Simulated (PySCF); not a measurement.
**MgH (SMILES [MgH]) at UMP2/ccECP-cc-pVTZ (core potential)**

Aim: the energy change on altering one bond length of MgH at UMP2/ccECP-cc-pVTZ (core potential), from 2 runs. 

Program for the calculation: PySCF 2.14.0.

6 further runs of the same task are left out: 6 set aside as unsound or not needed.

### Step 1. The system as given

MgH has 2 atoms, charge 0, and is taken as a doublet. SMILES: `[MgH]`. The coordinates come from a PBE0-D4/def2-TZVP relaxation.

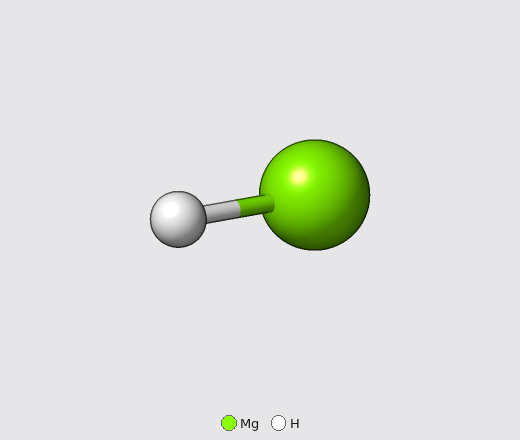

Viewed from a chosen angle; magnesium green, hydrogen white.

### Step 2. The energy at UMP2/ccECP-cc-pVTZ (core potential)

input.py reads:

```python
# [MgH]
from pyscf import gto, mp

molecule = gto.Mole()
molecule.atom = 'Mg -0.742670 0.243830 -0.385720; H 0.742670 -0.243830 0.385720'
molecule.spin = 1
molecule.ecp = {'Mg': 'ccecp', 'H': 'ccecp'}
molecule.verbose = 4
molecule.max_memory = 1860
molecule.basis = 'ccecp-cc-pvtz'
molecule.build()

calc0 = molecule.UHF()
calc0.conv_tol = 1e-10
calc0.kernel()
if not calc0.converged:
    calc0 = calc0.newton().run(calc0.mo_coeff, calc0.mo_occ)

pt = mp.MP2(calc0).run()
e_tot = pt.e_tot
print('E = %.10f Eh' % e_tot)
```

On the command line:

```bash
$ OMP_NUM_THREADS=1 python input.py
```

The program printed:

```text
PySCF version 2.14.0

[INPUT] num. atoms = 2
[INPUT] num. electrons = 3
[INPUT] charge = 0
[INPUT] spin (= nelec alpha-beta = 2S) = 1
[INPUT] symmetry False subgroup None
[INPUT] Mole.unit = angstrom
[INPUT] Symbol           X                Y                Z      unit          X                Y                Z       unit  Magmom
[INPUT]  1 Mg    -0.742670000000   0.243830000000  -0.385720000000 AA   -1.403442900931   0.460771920953  -0.728905160767 Bohr   0.0
[INPUT]  2 H      0.742670000000  -0.243830000000   0.385720000000 AA    1.403442900931  -0.460771920953   0.728905160767 Bohr   0.0

nuclear repulsion = 0.607091085626908
number of shells = 15
number of NR pGTOs = 86
number of NR cGTOs = 43
basis = ccecp-cc-pvtz
ecp = {'Mg': 'ccecp', 'H': 'ccecp'}

******** <class 'pyscf.scf.uhf.UHF'> ********
method = UHF
initial guess = minao
damping factor = 0
level_shift factor = 0
DIIS = <class 'pyscf.scf.diis.CDIIS'>
diis_start_cycle = 1
diis_space = 8
diis_damp = 0
SCF conv_tol = 1e-10
SCF conv_tol_grad = None
SCF max_cycles = 50
direct_scf = True
direct_scf_tol = 1e-13
number electrons alpha = 2  beta = 1
Set gradient conv threshold to 1e-05
init E= -1.19208527114947
[... the frontier-level lines of each cycle are left out ...]

cycle= 1 E= -1.31068187239914  delta_E= -0.119  |g|= 0.0736  |ddm|=  1.4
cycle= 2 E= -1.32437021538149  delta_E= -0.0137  |g|= 0.0356  |ddm|= 0.37
cycle= 3 E= -1.32964168824366  delta_E= -0.00527  |g|= 0.0113  |ddm|= 0.292
cycle= 4 E= -1.33027215774154  delta_E= -0.00063  |g|= 0.00626  |ddm|= 0.0795
cycle= 5 E= -1.33049219735697  delta_E= -0.00022  |g|= 0.00298  |ddm|= 0.0552
cycle= 6 E= -1.33054616757043  delta_E= -5.4e-05  |g|= 0.000533  |ddm|= 0.0369
cycle= 7 E= -1.33054801148984  delta_E= -1.84e-06  |g|= 6.87e-05  |ddm|= 0.00765
cycle= 8 E= -1.33054802679362  delta_E= -1.53e-08  |g|= 2.12e-05  |ddm|= 0.00051
cycle= 9 E= -1.33054802845446  delta_E= -1.66e-09  |g|= 5.27e-06  |ddm|= 0.000258
cycle= 10 E= -1.330548028546  delta_E= -9.15e-11  |g|= 1.82e-06  |ddm|= 6.45e-05
Extra cycle  E= -1.33054802855369  delta_E= -7.69e-12  |g|= 1.02e-06  |ddm|= 1.15e-05
converged SCF energy = -1.33054802855369  <S^2> = 0.76095412  2S+1 = 2.0109243

******** <class 'pyscf.mp.ump2.UMP2'> ********
nocc = (np.int64(2), np.int64(1)), nmo = (43, 43)
E(UMP2) = -1.36120190651046  E_corr = -0.0306538779567741
E(SCS-UMP2) = -1.36653823849241  E_corr = -0.0359902099387207
E_corr(same-spin) = -0.000916665703163325
E_corr(oppo-spin) = -0.0297372122536108
E = -1.3612019065 Eh
```

Run time: 0.97 s. Hardware: 1 thread of Arm Neoverse V1, shared host; peak memory 0.12 GiB.

### Step 3. The distorted shape at the same level

run.py reads:

```python
from pyscf import gto, scf, mp

system = gto.Mole()
system.atom = '''
Mg  -3.416284   1.121619  -1.774313
H    0.742670  -0.243830   0.385720
'''
system.spin = 1
system.charge = 0
system.verbose = 4
system.basis = 'ccecp-cc-pvtz'
system.ecp = 'ccecp'
system.max_memory = 1860
system.build()

mf = scf.UHF(system)
mf.conv_tol = 1e-10
mf.kernel()
if not mf.converged:
    mf = mf.newton().run(mf.mo_coeff, mf.mo_occ)

pt = mp.MP2(mf).run()
e_final = pt.e_tot
print('Final energy', e_final)
```

On the command line:

```bash
$ OMP_NUM_THREADS=1 python run.py
```

The program printed:

```text
PySCF version 2.14.0

[INPUT] num. atoms = 2
[INPUT] num. electrons = 3
[INPUT] charge = 0
[INPUT] spin (= nelec alpha-beta = 2S) = 1
[INPUT] symmetry False subgroup None
[INPUT] Mole.unit = angstrom
[INPUT] Symbol           X                Y                Z      unit          X                Y                Z       unit  Magmom
[INPUT]  1 Mg    -3.416284000000   1.121619000000  -1.774313000000 AA   -6.455841123734   2.119552726109  -3.352965629255 Bohr   0.0
[INPUT]  2 H      0.742670000000  -0.243830000000   0.385720000000 AA    1.403442900931  -0.460771920953   0.728905160767 Bohr   0.0

nuclear repulsion = 0.216818137096026
number of shells = 15
number of NR pGTOs = 86
number of NR cGTOs = 43
basis = ccecp-cc-pvtz
ecp = ccecp

******** <class 'pyscf.scf.uhf.UHF'> ********
method = UHF
initial guess = minao
damping factor = 0
level_shift factor = 0
DIIS = <class 'pyscf.scf.diis.CDIIS'>
diis_start_cycle = 1
diis_space = 8
diis_damp = 0
SCF conv_tol = 1e-10
SCF conv_tol_grad = None
SCF max_cycles = 50
direct_scf = True
direct_scf_tol = 1e-13
number electrons alpha = 2  beta = 1
Set gradient conv threshold to 1e-05
init E= -1.11108470924535
[... the frontier-level lines of each cycle are left out ...]

cycle= 1 E= -1.27719811189228  delta_E= -0.166  |g|= 0.0737  |ddm|= 0.984
cycle= 2 E= -1.28652963423484  delta_E= -0.00933  |g|= 0.0297  |ddm|= 0.266
cycle= 3 E= -1.28830470583388  delta_E= -0.00178  |g|= 0.000849  |ddm|= 0.187
cycle= 4 E= -1.28830642574025  delta_E= -1.72e-06  |g|= 0.000215  |ddm|= 0.00577
cycle= 5 E= -1.28830661201817  delta_E= -1.86e-07  |g|= 0.000115  |ddm|= 0.00179
cycle= 6 E= -1.28830670820897  delta_E= -9.62e-08  |g|= 7.72e-05  |ddm|= 0.00144
cycle= 7 E= -1.28830678096978  delta_E= -7.28e-08  |g|= 6.9e-05  |ddm|= 0.000894
cycle= 8 E= -1.28830693720679  delta_E= -1.56e-07  |g|= 5.26e-05  |ddm|= 0.00206
cycle= 9 E= -1.28830710344135  delta_E= -1.66e-07  |g|= 1.26e-05  |ddm|= 0.00454
cycle= 10 E= -1.28830710797  delta_E= -4.53e-09  |g|= 1.38e-06  |ddm|= 0.000885
cycle= 11 E= -1.2883071079759  delta_E= -5.9e-12  |g|= 4.31e-07  |ddm|= 1.11e-05
Extra cycle  E= -1.2883071079764  delta_E= -5.03e-13  |g|= 2.11e-07  |ddm|= 1.35e-06
converged SCF energy = -1.2883071079764  <S^2> = 0.75027748  2S+1 = 2.0002775

******** <class 'pyscf.mp.ump2.UMP2'> ********
nocc = (np.int64(2), np.int64(1)), nmo = (43, 43)
E(UMP2) = -1.31227486251038  E_corr = -0.0239677545339811
E(SCS-UMP2) = -1.3170457447558  E_corr = -0.0287386367794055
E_corr(same-spin) = -2.6156147736732e-05
E_corr(oppo-spin) = -0.0239415983862444
Final energy -1.31227486251038
```

Wall time 0.97 s (1 thread of Arm Neoverse V1, shared host); peak memory 0.12 GiB.

### Step 4. What came out

At UMP2/ccECP-cc-pVTZ (core potential):

```
                                                                   quantity        value
                                                  first shape: total energy  -1.36120 Eh
                          first shape: dipole moment (Hartree–Fock density)       1.44 D
    first shape: HOMO energy (Hartree–Fock orbitals) (highest over α and β)     -7.12 eV
     first shape: LUMO energy (Hartree–Fock orbitals) (lowest over α and β)      0.54 eV
                                            first shape: correlation energy    -30.7 mEh
                             first shape: ⟨S²⟩ of the reference determinant        0.761
                                              distorted shape: total energy  -1.31227 Eh
                      distorted shape: dipole moment (Hartree–Fock density)       0.01 D
distorted shape: HOMO energy (Hartree–Fock orbitals) (highest over α and β)     -6.90 eV
 distorted shape: LUMO energy (Hartree–Fock orbitals) (lowest over α and β)      0.69 eV
                                        distorted shape: correlation energy    -24.0 mEh
                         distorted shape: ⟨S²⟩ of the reference determinant        0.750
         energy change with the Mg1–H2 bond stretched from 1.743 to 4.881 Å     1.331 eV
```

**Reading.** With the Mg1–H2 bond stretched from 1.743 to 4.881 Å the energy rises by 1.33 eV (31 kcal/mol). The first shape isn't relaxed at this level, so the change isn't measured from a minimum.
